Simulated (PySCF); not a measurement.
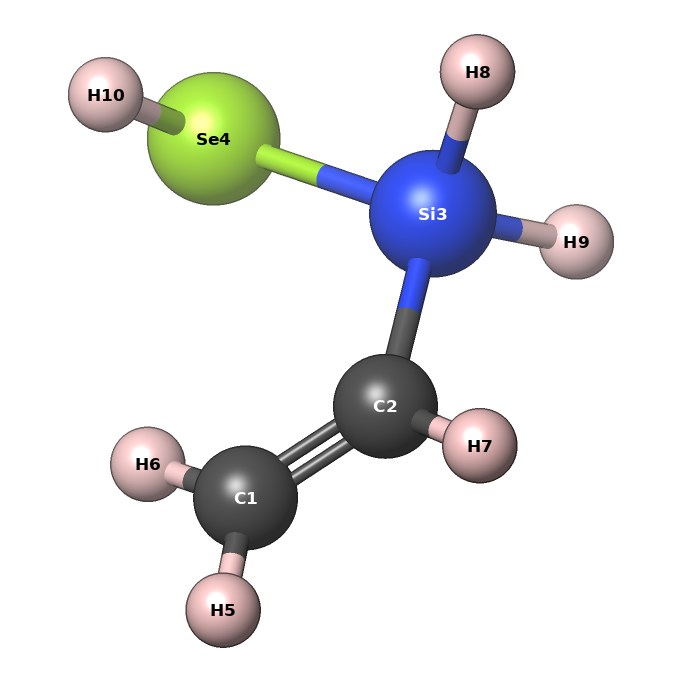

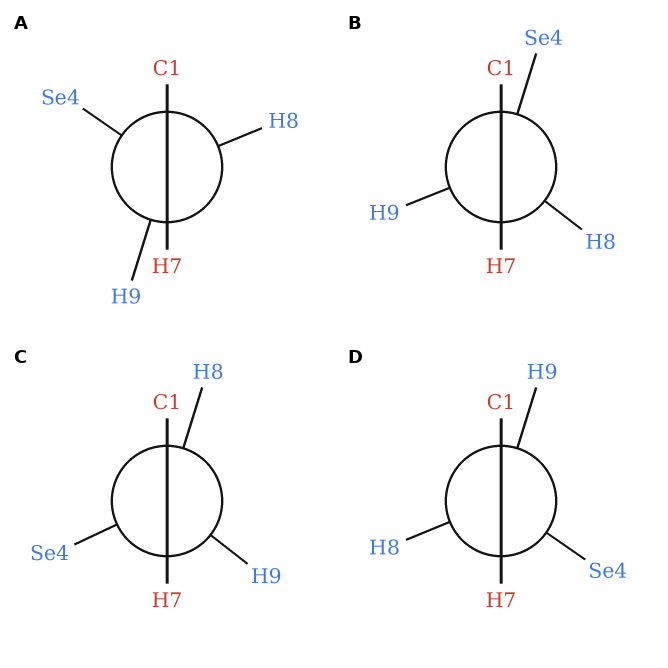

Depth is shown by fading: the farther an atom, the more it takes the colour of the background. Bonds that would overlap in a projection are set slightly apart. The computed structure is the end point of a PBE0-D3(BJ)/def2-SVP optimisation. No frequency run is at hand to confirm it as a minimum.

**Which Newman projection shows the view along C2–Si3, with C2 in front?**

B. The torsion angle C1–C2–Si3–Se4 is 5°, synperiplanar (eclipsed).

Timing: the PBE0-D3(BJ)/def2-SVP geometry optimisation behind this (10 atoms in its input) needed 29 s of wall time on one thread of Arm Neoverse V2, with a peak memory of 0.43 GiB. The host was shared with other jobs.
